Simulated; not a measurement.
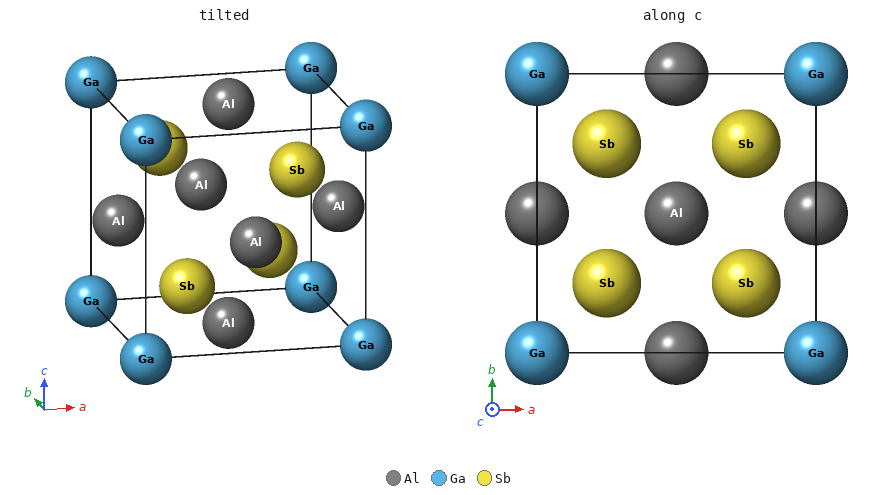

A spheres-only rendering, viewed slightly off an axis and along the c axis. The conventional unit cell is outlined; an atom on or near a face, edge or corner is repeated at each equivalent position.

Al3GaSb4, space group P-43m (No. 215), a = 6.225 Å, b = 6.225 Å, c = 6.225 Å, α = 90.00°, β = 90.00°, γ = 90.00°. Starting structure: a structure type filled with these elements by a generator (whether the compound takes this form wasn't checked). Earlier steps of the study may have refined or changed the cell and positions. It was the input of a calculation with the program.

This one geometry was computed with an electronic-structure code (DFT, plane waves, PAW) at three levels of theory: PBE, PBE with spin-orbit coupling and r2SCAN.

**How does the band gap change with the level of theory?**

PBE with spin-orbit coupling: a gap of 0.20 eV, indirect; PBE: a gap of 0.40 eV, indirect; r2SCAN: a gap of 0.69 eV, indirect.

**Collect the results in a table.**

| level | cutoff (eV) | k-mesh of the run's cell | gap (eV) | pressure (GPa) |
| --- | --- | --- | --- | --- |
| PBE | 420 | 6×6×6 | 0.40 | 0.0 |
| PBE with spin-orbit coupling | 420 | 6×6×6 | 0.20 | 0.0 |
| r2SCAN | 500 | 6×6×6 | 0.69 | -1.4 |

Gaps are taken on the k-mesh, the band path or extra points of each run.

Wall time of the runs with 8 atoms in the input: PBE single point, 37 s; r2SCAN single point, 45 s; PBE single point with spin-orbit coupling, 65 s. They ran on 4 threads of Intel Xeon 6975P-C (Granite Rapids). This isn't a like-for-like benchmark. The hosts were shared, and the program was a development build.
